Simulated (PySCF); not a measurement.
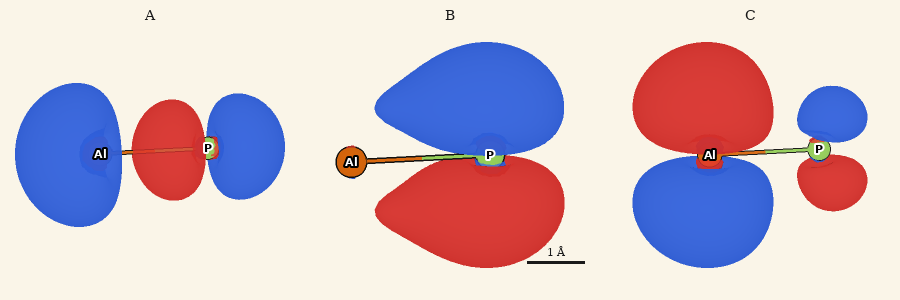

AlP (charge +1, quartet). Three frontier α-spin orbitals, each drawn at the value that holds 80 % of its norm (blue and red are the two phases), in no order; of a degenerate pair one member is drawn.

These are results of PBE0/jorge-DZP-DKH, spin-free X2C-1e, Gaussian nucleus, at a bond length of 2.520 Å in PySCF, not measurements.

Name the orbitals and rank them from lowest to highest energy.

Answer. Orbital B: π, occupied in this spin, −13.39 eV; mainly on P (95 %).
Orbital A: σ, occupied in this spin, −12.85 eV; shared between the atoms (Al 55 %, P 45 %).
Orbital C: π, empty in this spin, −7.64 eV; mainly on Al (95 %).
